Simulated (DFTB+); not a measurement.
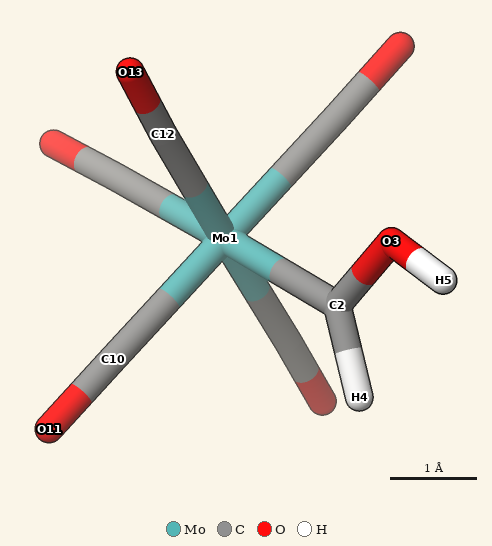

*The structure as given in the input (stick view, seen at an oblique angle; atoms are numbered from 1 in the order of the input). Sticks mark near contacts.*

# Single-point calculation, with input and output: C6H2MoO6

C6H2MoO6 (Mo(C(OH)H)(CO)5), computed with GFN2-xTB, R-SCC, dispersion built in, COSMO solvent acetone (DFTB+ 25.1).

The geometry comes from this level: GFN2-xTB.

**Input file (dftb_in.hsd)**
```
Geometry = GenFormat {
  15 C
  Mo C O H
     1  1     -0.052300     -0.056760     -0.419280
     2  2     -0.066450     -0.063130      1.651630
     3  3      0.678450      0.735170      2.353280
     4  4     -0.686230     -0.723240      2.297950
     5  4      0.606870      0.662190      3.325740
     6  2     -0.062800     -0.075690     -2.397320
     7  3     -0.085360     -0.103040     -3.535040
     8  2      1.921140     -0.011290     -0.391370
     9  3      3.055720      0.051580     -0.365170
    10  2     -2.024060     -0.079140     -0.423260
    11  3     -3.161330     -0.110210     -0.433450
    12  2      0.003970      1.916540     -0.403170
    13  3      0.075630      3.050750     -0.394370
    14  2     -0.083720     -2.028250     -0.422720
    15  3     -0.119540     -3.165460     -0.443440
}
Hamiltonian = xTB {
  Method = "GFN2-xTB"
  Charge = 0
  Filling = Fermi {
    Temperature [Kelvin] = 300
  }
  Solvation = Cosmo {
    Solvent = fromName {
      "acetone"
    }
    RadiiScaling = {
      Mo = 1.1
      C = 1.1
      O = 1.1
      H = 1.1
    }
    AngularGrid = 302
    FreeEnergyShift [kcal/mol] = 0.0
    Solver = DomainDecomposition {
      MaxMoment = 10
      Accuracy = 1e-08
    }
  }
}
Options = {
  WriteResultsTag = Yes
}
InputVersion = 25.1
```

Hardware: 1 thread of Intel Xeon @ 2.50GHz (Skylake/Cascade Lake), 32 GiB of memory available, shared host.

Launch command:
```bash
dftb+ > dftb.out
```

**Output**
```
|  DFTB+ development version (commit: a23bfb2)

Reading input file 'dftb_in.hsd'
Parser version: 14

--------------------------------------------------------------------------------

Processed input in HSD format written to 'dftb_pin.hsd'

Starting initialization...
--------------------------------------------------------------------------------
OpenMP threads:              1
Chosen random seed:          1588699471
Current stacksize:           unlimited
Mode:                        Static calculation
Self consistent charges:     Yes
SCC-tolerance:                 0.100000E-04
Max. scc iterations:                    100
Shell resolved Hubbard:      Yes
Spin polarisation:           No
Nr. of up electrons:            34.000000
Nr. of down electrons:          34.000000
Periodic boundaries:         No
Electronic solver:           Relatively robust
Mixer:                       Broyden mixer
Mixing parameter:                  0.200000
Nr. of chrg. vec. in memory:            100
Max. SCC-cycles:                        100
tblite library version:      0.3.0
-> parametrization:          GFN2-xTB
-> repulsion:                Yes
-> dispersion:               Yes
-> halogen bonding:          No
-> electrostatics:           Yes
   -> isotropic:             Yes
   -> anisotropic:           Yes
   -> third-order:           Yes
Electronic temperature:              0.950045E-03 H      0.258520E-01 eV
Initial charges:             Set automatically (system chrg:   0.000E+00)
Included shells:            Mo:  d, s, p
                             C:  s, p
                             O:  s, p
                             H:  s
Solvation:                   conductor like screening model
Dielectric constant:           2.070000E+01
Free energy shift:             0.000000E+00 H      0.000000E+00 eV
Grid points:                   4.530000E+03 total           302 per atom
Solver:                      domain decomposition
SASA model:                  No
Solvated fields rescaled:    Yes
Extra options:
                             Mulliken analysis

--------------------------------------------------------------------------------

***  Geometry step: 0

 iSCC Total electronic   Diff electronic      SCC error
    1   -0.40467414E+02    0.00000000E+00    0.85767214E+00
    2   -0.40699033E+02   -0.40467414E+02    0.64592714E+00
    3   -0.40772380E+02   -0.23161903E+00    0.36741371E+00
    4   -0.40759706E+02   -0.73346853E-01    0.24056985E+00
    5   -0.40766001E+02    0.12673869E-01    0.14034098E+00
    6   -0.40765712E+02   -0.62953105E-02    0.74177439E-01
    7   -0.40766996E+02    0.28953369E-03    0.45159201E-01
    8   -0.40767177E+02   -0.12842513E-02    0.30098729E-01
    9   -0.40767353E+02   -0.18064189E-03    0.15674346E-01
   10   -0.40767245E+02   -0.17680532E-03    0.75013457E-02
   11   -0.40767302E+02    0.10833115E-03    0.32226724E-02
   12   -0.40767295E+02   -0.56600500E-04    0.11598143E-02
   13   -0.40767254E+02    0.68253384E-05    0.72174822E-03
   14   -0.40767269E+02    0.40803256E-04    0.41004271E-03
   15   -0.40767265E+02   -0.15006340E-04    0.63237929E-04
   16   -0.40767263E+02    0.40559217E-05    0.10361241E-03
   17   -0.40767265E+02    0.18403127E-05    0.24140213E-04
   18   -0.40767265E+02   -0.15499377E-05    0.93224711E-05

Total Energy:                      -40.3339168988 H        -1097.5417 eV
Extrapolated to 0K:                -40.3339168988 H        -1097.5417 eV
Total Mermin free energy:          -40.3339168988 H        -1097.5417 eV
Force related energy:              -40.3339168988 H        -1097.5417 eV

Cavity information written to dftbp.cosmo

--------------------------------------------------------------------------------
--------------------------------------------------------------------------------
SCC                                    +       2.45 ( 98.8%)       2.47 ( 98.8%)
Post-geometry optimisation             +       0.02 (  0.9%)       0.02 (  0.9%)
--------------------------------------------------------------------------------
Missing                                +       0.01 (  0.3%)       0.01 (  0.4%)
Total                                  =       2.48 (100.0%)       2.50 (100.0%)
--------------------------------------------------------------------------------
```

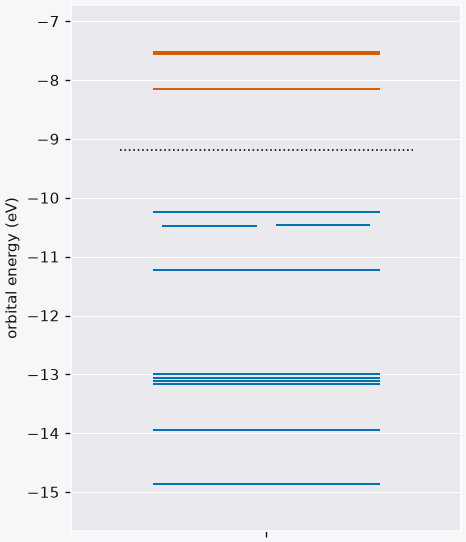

*Orbital energies near the frontier; the dotted line parts filled from empty levels, and levels within 0.02 eV of each other stand side by side.*

Highest filled −10.24 eV, lowest empty −8.15 eV, 2.09 eV apart.

**Key numbers**

- outcome: converged
- Mermin free energy: −40.333917 hartree
- solvation energy: −0.019461 hartree
- basis functions: 59
- HOMO: −10.24 eV
- LUMO: −8.15 eV
- dipole moment: 10.23 D
- wall time: 2.6 s
- peak memory: 0.072 GiB

**Notes**

Settings chosen away from the usual ones: angular_grid.
